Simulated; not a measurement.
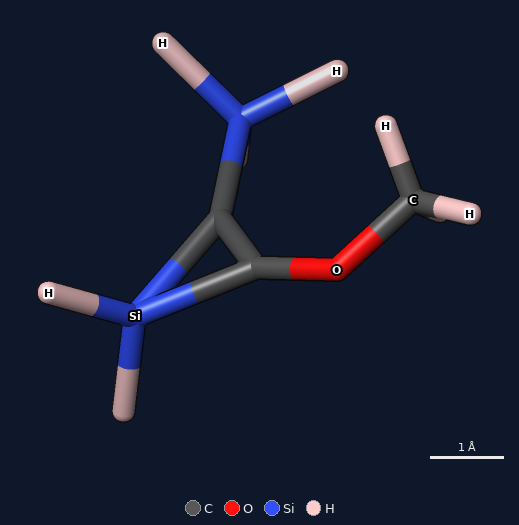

*The starting structure (stick view, seen at a tilt).*

Bond lengths as drawn: C–C 1.34 Å, C–H 1.08 to 1.09 Å, C–O 1.34 to 1.45 Å, C–Si 1.85 to 1.89 Å and H–Si 1.49 to 1.50 Å.

Molecular dynamics, with input and output: C$_{3}$H$_{8}$OSi$_{2}$ (part 1 of 3)

C$_{3}$H$_{8}$OSi$_{2}$, computed with RKS BHLYP/6-31G.

It belongs to a series of runs on one base structure; here: dynamics from the start.

## What the program printed
```
Engine: dft, aarch64-unknown-linux-gnu
Functional definition: BHLYP
  parameter a = 0.5
  exchange = (1 - a)*b88_x + a*exact_x
  correlation = lyp_c
these checks for a lower state are left out or cut short: stability, starts, cluster_reference, orbital_swaps, neighbouring_geometries, increment
1073 factors; integrals over basis functions are off by at most 1.7e-4 eV
mean field evaluation 1: about -21029.4151 eV, gradient 3.6e1 eV
mean field evaluation 2: about -21029.2614 eV, gradient 3.6e1 eV
mean field evaluation 4: about -21032.6794 eV, gradient 2.5e0 eV
mean field evaluation 8: about -21032.8500 eV, gradient 2.0e-1 eV
mean field evaluation 16: about -21032.8501 eV, gradient 5.6e-5 eV
mean field -21032.85010805 eV, -772.9429848928 hartree, gradient 1.5e-6 eV, S^2 0.000000; 0 other end points of the search recorded, 0 dependent functions left out
the calculation of the forces begins
reference -21032.85030298 eV, -772.9429920564 hartree; 31, 31 occupied and 47, 47 virtual orbitals, 1073 factors
md step     0: t =     0.00 fs  T =   700.0 K  F+E_penalty+E_count = -21032.85010805 eV  E_kin = 1.085784 eV  conserved = -21031.76432405 eV  (17 SCF iters)
these checks for a lower state are left out or cut short: stability, starts, cluster_reference, orbital_swaps, neighbouring_geometries, increment
1073 factors; integrals over basis functions are off by at most 1.7e-4 eV
mean field -21032.83709976 eV, -772.9425068472 hartree, gradient 4.9e-6 eV, S^2 0.000000; 0 other end points of the search recorded, 0 dependent functions left out
the calculation of the forces begins
reference -21032.83729477 eV, -772.9425140136 hartree; 31, 31 occupied and 47, 47 virtual orbitals, 1073 factors
md step     1: t =     0.50 fs  T =   691.7 K  F+E_penalty+E_count = -21032.83709976 eV  E_kin = 1.072901 eV  conserved = -21031.76419907 eV  (22 SCF iters)
[... from here on the SCF iterations and repeated set-up lines of each step are left out, up to the last step ...]
md step     2: t =     1.00 fs  T =   667.9 K  F+E_penalty+E_count = -21032.80036844 eV  E_kin = 1.036044 eV  conserved = -21031.76432465 eV  (22 SCF iters)
md step     3: t =     1.50 fs  T =   632.1 K  F+E_penalty+E_count = -21032.74478957 eV  E_kin = 0.980416 eV  conserved = -21031.76437343 eV  (23 SCF iters)
md step     4: t =     2.00 fs  T =   588.4 K  F+E_penalty+E_count = -21032.67700746 eV  E_kin = 0.912671 eV  conserved = -21031.76433599 eV  (22 SCF iters)
md step     5: t =     2.50 fs  T =   541.4 K  F+E_penalty+E_count = -21032.60403463 eV  E_kin = 0.839703 eV  conserved = -21031.76433193 eV  (23 SCF iters)
md step     6: t =     3.00 fs  T =   494.9 K  F+E_penalty+E_count = -21032.53198788 eV  E_kin = 0.767632 eV  conserved = -21031.76435563 eV  (23 SCF iters)
md step     7: t =     3.50 fs  T =   451.9 K  F+E_penalty+E_count = -21032.46531831 eV  E_kin = 0.700973 eV  conserved = -21031.76434492 eV  (23 SCF iters)
md step     8: t =     4.00 fs  T =   414.2 K  F+E_penalty+E_count = -21032.40678372 eV  E_kin = 0.642440 eV  conserved = -21031.76434327 eV  (23 SCF iters)
md step     9: t =     4.50 fs  T =   382.6 K  F+E_penalty+E_count = -21032.35777109 eV  E_kin = 0.593438 eV  conserved = -21031.76433273 eV  (23 SCF iters)
md step    10: t =     5.00 fs  T =   357.4 K  F+E_penalty+E_count = -21032.31878065 eV  E_kin = 0.554431 eV  conserved = -21031.76434935 eV  (23 SCF iters)
md step    11: t =     5.50 fs  T =   338.8 K  F+E_penalty+E_count = -21032.28989135 eV  E_kin = 0.525541 eV  conserved = -21031.76435058 eV  (16 SCF iters)
md step    12: t =     6.00 fs  T =   326.6 K  F+E_penalty+E_count = -21032.27093650 eV  E_kin = 0.506613 eV  conserved = -21031.76432308 eV  (16 SCF iters)
md step    13: t =     6.50 fs  T =   320.5 K  F+E_penalty+E_count = -21032.26150812 eV  E_kin = 0.497156 eV  conserved = -21031.76435232 eV  (16 SCF iters)
md step    14: t =     7.00 fs  T =   320.1 K  F+E_penalty+E_count = -21032.26081662 eV  E_kin = 0.496462 eV  conserved = -21031.76435447 eV  (16 SCF iters)
md step    15: t =     7.50 fs  T =   324.4 K  F+E_penalty+E_count = -21032.26745709 eV  E_kin = 0.503129 eV  conserved = -21031.76432768 eV  (16 SCF iters)
md step    16: t =     8.00 fs  T =   332.0 K  F+E_penalty+E_count = -21032.27925695 eV  E_kin = 0.514906 eV  conserved = -21031.76435053 eV  (16 SCF iters)
md step    17: t =     8.50 fs  T =   341.0 K  F+E_penalty+E_count = -21032.29328271 eV  E_kin = 0.528930 eV  conserved = -21031.76435257 eV  (22 SCF iters)
md step    18: t =     9.00 fs  T =   349.3 K  F+E_penalty+E_count = -21032.30620822 eV  E_kin = 0.541870 eV  conserved = -21031.76433776 eV  (22 SCF iters)
md step    19: t =     9.50 fs  T =   355.0 K  F+E_penalty+E_count = -21032.31502834 eV  E_kin = 0.550683 eV  conserved = -21031.76434506 eV  (22 SCF iters)
md step    20: t =    10.00 fs  T =   356.9 K  F+E_penalty+E_count = -21032.31789384 eV  E_kin = 0.553545 eV  conserved = -21031.76434885 eV  (22 SCF iters)
md step    21: t =    10.50 fs  T =   354.9 K  F+E_penalty+E_count = -21032.31485068 eV  E_kin = 0.550503 eV  conserved = -21031.76434797 eV  (22 SCF iters)
md step    22: t =    11.00 fs  T =   350.5 K  F+E_penalty+E_count = -21032.30806419 eV  E_kin = 0.543718 eV  conserved = -21031.76434610 eV  (22 SCF iters)
md step    23: t =    11.50 fs  T =   346.2 K  F+E_penalty+E_count = -21032.30131837 eV  E_kin = 0.536966 eV  conserved = -21031.76435254 eV  (22 SCF iters)
md step    24: t =    12.00 fs  T =   344.6 K  F+E_penalty+E_count = -21032.29886624 eV  E_kin = 0.534511 eV  conserved = -21031.76435509 eV  (22 SCF iters)
md step    25: t =    12.50 fs  T =   347.9 K  F+E_penalty+E_count = -21032.30393214 eV  E_kin = 0.539579 eV  conserved = -21031.76435342 eV  (22 SCF iters)
md step    26: t =    13.00 fs  T =   356.6 K  F+E_penalty+E_count = -21032.31747791 eV  E_kin = 0.553123 eV  conserved = -21031.76435499 eV  (22 SCF iters)
md step    27: t =    13.50 fs  T =   369.6 K  F+E_penalty+E_count = -21032.33771494 eV  E_kin = 0.573367 eV  conserved = -21031.76434766 eV  (22 SCF iters)
md step    28: t =    14.00 fs  T =   384.4 K  F+E_penalty+E_count = -21032.36062571 eV  E_kin = 0.596273 eV  conserved = -21031.76435310 eV  (22 SCF iters)
md step    29: t =    14.50 fs  T =   397.7 K  F+E_penalty+E_count = -21032.38127592 eV  E_kin = 0.616928 eV  conserved = -21031.76434793 eV  (22 SCF iters)
md step    30: t =    15.00 fs  T =   406.8 K  F+E_penalty+E_count = -21032.39531927 eV  E_kin = 0.630983 eV  conserved = -21031.76433579 eV  (22 SCF iters)
md step    31: t =    15.50 fs  T =   409.9 K  F+E_penalty+E_count = -21032.40020428 eV  E_kin = 0.635856 eV  conserved = -21031.76434800 eV  (22 SCF iters)
md step    32: t =    16.00 fs  T =   407.0 K  F+E_penalty+E_count = -21032.39572483 eV  E_kin = 0.631381 eV  conserved = -21031.76434363 eV  (22 SCF iters)
md step    33: t =    16.50 fs  T =   399.4 K  F+E_penalty+E_count = -21032.38388892 eV  E_kin = 0.619550 eV  conserved = -21031.76433939 eV  (22 SCF iters)
md step    34: t =    17.00 fs  T =   389.4 K  F+E_penalty+E_count = -21032.36827940 eV  E_kin = 0.603934 eV  conserved = -21031.76434586 eV  (22 SCF iters)
md step    35: t =    17.50 fs  T =   379.5 K  F+E_penalty+E_count = -21032.35304501 eV  E_kin = 0.588700 eV  conserved = -21031.76434479 eV  (22 SCF iters)
md step    36: t =    18.00 fs  T =   372.3 K  F+E_penalty+E_count = -21032.34184420 eV  E_kin = 0.577492 eV  conserved = -21031.76435197 eV  (22 SCF iters)
md step    37: t =    18.50 fs  T =   369.2 K  F+E_penalty+E_count = -21032.33694162 eV  E_kin = 0.572602 eV  conserved = -21031.76433922 eV  (22 SCF iters)
md step    38: t =    19.00 fs  T =   370.3 K  F+E_penalty+E_count = -21032.33869342 eV  E_kin = 0.574350 eV  conserved = -21031.76434302 eV  (22 SCF iters)
md step    39: t =    19.50 fs  T =   374.8 K  F+E_penalty+E_count = -21032.34568367 eV  E_kin = 0.581326 eV  conserved = -21031.76435793 eV  (22 SCF iters)
md step    40: t =    20.00 fs  T =   381.1 K  F+E_penalty+E_count = -21032.35538876 eV  E_kin = 0.591058 eV  conserved = -21031.76433123 eV  (22 SCF iters)
md step    41: t =    20.50 fs  T =   387.3 K  F+E_penalty+E_count = -21032.36513973 eV  E_kin = 0.600800 eV  conserved = -21031.76434018 eV  (22 SCF iters)
md step    42: t =    21.00 fs  T =   392.4 K  F+E_penalty+E_count = -21032.37301436 eV  E_kin = 0.608660 eV  conserved = -21031.76435463 eV  (22 SCF iters)
md step    43: t =    21.50 fs  T =   395.8 K  F+E_penalty+E_count = -21032.37824272 eV  E_kin = 0.613907 eV  conserved = -21031.76433542 eV  (22 SCF iters)
md step    44: t =    22.00 fs  T =   397.6 K  F+E_penalty+E_count = -21032.38107369 eV  E_kin = 0.616729 eV  conserved = -21031.76434445 eV  (22 SCF iters)
md step    45: t =    22.50 fs  T =   398.3 K  F+E_penalty+E_count = -21032.38213374 eV  E_kin = 0.617788 eV  conserved = -21031.76434582 eV  (22 SCF iters)
md step    46: t =    23.00 fs  T =   398.0 K  F+E_penalty+E_count = -21032.38169892 eV  E_kin = 0.617348 eV  conserved = -21031.76435067 eV  (22 SCF iters)
md step    47: t =    23.50 fs  T =   396.5 K  F+E_penalty+E_count = -21032.37936374 eV  E_kin = 0.615016 eV  conserved = -21031.76434749 eV  (22 SCF iters)
md step    48: t =    24.00 fs  T =   393.2 K  F+E_penalty+E_count = -21032.37418116 eV  E_kin = 0.609851 eV  conserved = -21031.76433065 eV  (22 SCF iters)
md step    49: t =    24.50 fs  T =   387.4 K  F+E_penalty+E_count = -21032.36532050 eV  E_kin = 0.600961 eV  conserved = -21031.76435976 eV  (22 SCF iters)
md step    50: t =    25.00 fs  T =   379.4 K  F+E_penalty+E_count = -21032.35286999 eV  E_kin = 0.588523 eV  conserved = -21031.76434667 eV  (22 SCF iters)
md step    51: t =    25.50 fs  T =   370.0 K  F+E_penalty+E_count = -21032.33829884 eV  E_kin = 0.573973 eV  conserved = -21031.76432597 eV  (22 SCF iters)
md step    52: t =    26.00 fs  T =   361.1 K  F+E_penalty+E_count = -21032.32445506 eV  E_kin = 0.560092 eV  conserved = -21031.76436326 eV  (22 SCF iters)
md step    53: t =    26.50 fs  T =   355.0 K  F+E_penalty+E_count = -21032.31497981 eV  E_kin = 0.550629 eV  conserved = -21031.76435065 eV  (22 SCF iters)
md step    54: t =    27.00 fs  T =   353.9 K  F+E_penalty+E_count = -21032.31335388 eV  E_kin = 0.549015 eV  conserved = -21031.76433905 eV  (22 SCF iters)
md step    55: t =    27.50 fs  T =   359.4 K  F+E_penalty+E_count = -21032.32185748 eV  E_kin = 0.557500 eV  conserved = -21031.76435749 eV  (23 SCF iters)
md step    56: t =    28.00 fs  T =   371.5 K  F+E_penalty+E_count = -21032.34065490 eV  E_kin = 0.576303 eV  conserved = -21031.76435226 eV  (23 SCF iters)
md step    57: t =    28.50 fs  T =   388.8 K  F+E_penalty+E_count = -21032.36742895 eV  E_kin = 0.603075 eV  conserved = -21031.76435429 eV  (23 SCF iters)
md step    58: t =    29.00 fs  T =   408.3 K  F+E_penalty+E_count = -21032.39760215 eV  E_kin = 0.633263 eV  conserved = -21031.76433919 eV  (23 SCF iters)
md step    59: t =    29.50 fs  T =   426.0 K  F+E_penalty+E_count = -21032.42513347 eV  E_kin = 0.660787 eV  conserved = -21031.76434633 eV  (23 SCF iters)
md step    60: t =    30.00 fs  T =   438.1 K  F+E_penalty+E_count = -21032.44387512 eV  E_kin = 0.679515 eV  conserved = -21031.76436019 eV  (23 SCF iters)
md step    61: t =    30.50 fs  T =   441.4 K  F+E_penalty+E_count = -21032.44900360 eV  E_kin = 0.684681 eV  conserved = -21031.76432301 eV  (23 SCF iters)
md step    62: t =    31.00 fs  T =   434.4 K  F+E_penalty+E_count = -21032.43819839 eV  E_kin = 0.673857 eV  conserved = -21031.76434160 eV  (23 SCF iters)
md step    63: t =    31.50 fs  T =   417.7 K  F+E_penalty+E_count = -21032.41224518 eV  E_kin = 0.647885 eV  conserved = -21031.76436008 eV  (23 SCF iters)
md step    64: t =    32.00 fs  T =   393.6 K  F+E_penalty+E_count = -21032.37479244 eV  E_kin = 0.610465 eV  conserved = -21031.76432793 eV  (23 SCF iters)
md step    65: t =    32.50 fs  T =   365.6 K  F+E_penalty+E_count = -21032.33142142 eV  E_kin = 0.567078 eV  conserved = -21031.76434344 eV  (23 SCF iters)
md step    66: t =    33.00 fs  T =   337.8 K  F+E_penalty+E_count = -21032.28824430 eV  E_kin = 0.523891 eV  conserved = -21031.76435311 eV  (23 SCF iters)
md step    67: t =    33.50 fs  T =   313.5 K  F+E_penalty+E_count = -21032.25056773 eV  E_kin = 0.486223 eV  conserved = -21031.76434505 eV  (17 SCF iters)
md step    68: t =    34.00 fs  T =   295.1 K  F+E_penalty+E_count = -21032.22207499 eV  E_kin = 0.457733 eV  conserved = -21031.76434176 eV  (16 SCF iters)
md step    69: t =    34.50 fs  T =   283.8 K  F+E_penalty+E_count = -21032.20453898 eV  E_kin = 0.440201 eV  conserved = -21031.76433774 eV  (16 SCF iters)
md step    70: t =    35.00 fs  T =   279.6 K  F+E_penalty+E_count = -21032.19809990 eV  E_kin = 0.433743 eV  conserved = -21031.76435736 eV  (15 SCF iters)
md step    71: t =    35.50 fs  T =   282.0 K  F+E_penalty+E_count = -21032.20178643 eV  E_kin = 0.437448 eV  conserved = -21031.76433864 eV  (15 SCF iters)
md step    72: t =    36.00 fs  T =   289.9 K  F+E_penalty+E_count = -21032.21393824 eV  E_kin = 0.449611 eV  conserved = -21031.76432720 eV  (15 SCF iters)
md step    73: t =    36.50 fs  T =   301.8 K  F+E_penalty+E_count = -21032.23255754 eV  E_kin = 0.468196 eV  conserved = -21031.76436196 eV  (23 SCF iters)
md step    74: t =    37.00 fs  T =   316.7 K  F+E_penalty+E_count = -21032.25550540 eV  E_kin = 0.491164 eV  conserved = -21031.76434133 eV  (23 SCF iters)
md step    75: t =    37.50 fs  T =   332.8 K  F+E_penalty+E_count = -21032.28059602 eV  E_kin = 0.516267 eV  conserved = -21031.76432929 eV  (23 SCF iters)
md step    76: t =    38.00 fs  T =   348.9 K  F+E_penalty+E_count = -21032.30560900 eV  E_kin = 0.541251 eV  conserved = -21031.76435765 eV  (23 SCF iters)
md step    77: t =    38.50 fs  T =   363.5 K  F+E_penalty+E_count = -21032.32820560 eV  E_kin = 0.563857 eV  conserved = -21031.76434860 eV  (23 SCF iters)
md step    78: t =    39.00 fs  T =   374.9 K  F+E_penalty+E_count = -21032.34590750 eV  E_kin = 0.581569 eV  conserved = -21031.76433850 eV  (23 SCF iters)
md step    79: t =    39.50 fs  T =   381.6 K  F+E_penalty+E_count = -21032.35620359 eV  E_kin = 0.591857 eV  conserved = -21031.76434629 eV  (23 SCF iters)
md step    80: t =    40.00 fs  T =   382.0 K  F+E_penalty+E_count = -21032.35692307 eV  E_kin = 0.592570 eV  conserved = -21031.76435342 eV  (23 SCF iters)
md step    81: t =    40.50 fs  T =   375.6 K  F+E_penalty+E_count = -21032.34693974 eV  E_kin = 0.582592 eV  conserved = -21031.76434809 eV  (23 SCF iters)
md step    82: t =    41.00 fs  T =   362.6 K  F+E_penalty+E_count = -21032.32682351 eV  E_kin = 0.562487 eV  conserved = -21031.76433687 eV  (23 SCF iters)
md step    83: t =    41.50 fs  T =   344.8 K  F+E_penalty+E_count = -21032.29912229 eV  E_kin = 0.534766 eV  conserved = -21031.76435634 eV  (23 SCF iters)
md step    84: t =    42.00 fs  T =   324.7 K  F+E_penalty+E_count = -21032.26798521 eV  E_kin = 0.503627 eV  conserved = -21031.76435799 eV  (21 SCF iters)
md step    85: t =    42.50 fs  T =   305.4 K  F+E_penalty+E_count = -21032.23809047 eV  E_kin = 0.473749 eV  conserved = -21031.76434175 eV  (21 SCF iters)
md step    86: t =    43.00 fs  T =   289.4 K  F+E_penalty+E_count = -21032.21327909 eV  E_kin = 0.448924 eV  conserved = -21031.76435520 eV  (21 SCF iters)
md step    87: t =    43.50 fs  T =   277.9 K  F+E_penalty+E_count = -21032.19546896 eV  E_kin = 0.431108 eV  conserved = -21031.76436052 eV  (21 SCF iters)
md step    88: t =    44.00 fs  T =   270.8 K  F+E_penalty+E_count = -21032.18437345 eV  E_kin = 0.420026 eV  conserved = -21031.76434776 eV  (21 SCF iters)
md step    89: t =    44.50 fs  T =   266.7 K  F+E_penalty+E_count = -21032.17807948 eV  E_kin = 0.413736 eV  conserved = -21031.76434385 eV  (21 SCF iters)
md step    90: t =    45.00 fs  T =   264.2 K  F+E_penalty+E_count = -21032.17411506 eV  E_kin = 0.409763 eV  conserved = -21031.76435213 eV  (21 SCF iters)
md step    91: t =    45.50 fs  T =   261.9 K  F+E_penalty+E_count = -21032.17053536 eV  E_kin = 0.406187 eV  conserved = -21031.76434833 eV  (21 SCF iters)
md step    92: t =    46.00 fs  T =   259.3 K  F+E_penalty+E_count = -21032.16655532 eV  E_kin = 0.402218 eV  conserved = -21031.76433688 eV  (21 SCF iters)
md step    93: t =    46.50 fs  T =   256.8 K  F+E_penalty+E_count = -21032.16264531 eV  E_kin = 0.398297 eV  conserved = -21031.76434814 eV  (21 SCF iters)
md step    94: t =    47.00 fs  T =   255.2 K  F+E_penalty+E_count = -21032.16024437 eV  E_kin = 0.395895 eV  conserved = -21031.76434915 eV  (21 SCF iters)
md step    95: t =    47.50 fs  T =   255.9 K  F+E_penalty+E_count = -21032.16128761 eV  E_kin = 0.396946 eV  conserved = -21031.76434176 eV  (21 SCF iters)
md step    96: t =    48.00 fs  T =   260.1 K  F+E_penalty+E_count = -21032.16772766 eV  E_kin = 0.403379 eV  conserved = -21031.76434823 eV  (21 SCF iters)
md step    97: t =    48.50 fs  T =   268.6 K  F+E_penalty+E_count = -21032.18105427 eV  E_kin = 0.416708 eV  conserved = -21031.76434617 eV  (21 SCF iters)
```

Run time: the BHLYP/6-31G dynamics run behind this (14 atoms in its input) took 11 min of wall time on one thread of Arm Neoverse V1, with a peak memory of 0.16 GiB. Launch command: `dft run input.yaml --threads 1 --pin off --max-ram 2048MiB --backend cpu --events-out ev --progress --plain --runs-dir out`. The host was shared, so the time is rough. The program was a development build.
